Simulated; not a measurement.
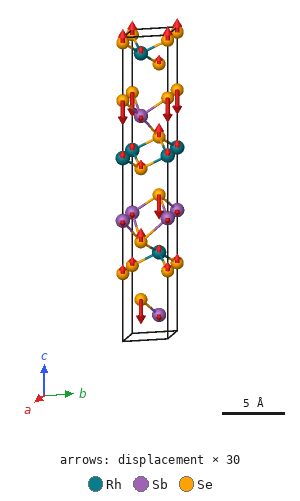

A relaxation of crystalline SbRhSe$_{3}$ (built on the BiSbTe3-160 type type). The starting structure is drawn; red arrows show the displacements (the part carried along by the change of the cell is left out), 30 times their true length.

A ball-and-stick model of the conventional cell (3 times the calculation's cell), seen slightly off an axis. Lengths and directions refer to the drawn axes.

These are results of DFT, r2SCAN+rVV10, plane waves, PAW, not measurements. Set-up: plane-wave cutoff 500 eV; k-point mesh 8 × 8 × 8; occupations fermi dirac; smearing width 0.03 eV; no spin polarisation; cell and atoms relaxed; force threshold 0.01 eV/Å; at most 120 steps.

Which element moves most?

Answer. Selenium: up to 0.069 Å, against 0.022 Å for rhodium.

What did the optimiser do to the structure, and how much energy did it gain?

Answer. Over 3 accepted moves (4 points after the start) the energy falls by 5.6 meV per atom. The largest force component goes from 0.3 to 0.0073 eV/Å. Pressure: 1.82 GPa at the start and 0.02 GPa at the end. The SCF was repeated once at an unchanged geometry on a basis and grid sized afresh for the cell, which shifted the energy by 0.1 meV per atom at most. The largest move relative to the cell is that of a Se atom, 0.069 Å along −c. By element the largest moves are Se 0.069 Å, Rh 0.022 Å, Sb 0.017 Å. The drawn cell changes as follows: a = b unchanged at 3.853 Å, c 25.127 → 25.909 Å (+3.1 %); the volume changes by +3.1 %. Among the contacts that change: Rh–Se 2.507 → 2.532 Å, Sb–Se 3.016 → 3.021 Å. The space group stays R3m (No. 160).

The r2SCAN+rVV10 relaxation behind this (5 atoms in its input) took 4.1 min of wall time on 2 threads of Arm Neoverse V1, with a peak memory of 0.88 GiB. The command was `dft run input.yaml --threads 2 --pin off --max-ram 2211MiB --backend cpu --events-out ev --progress --plain --runs-dir out`. The host was shared, so the time is rough. The program was a development build.
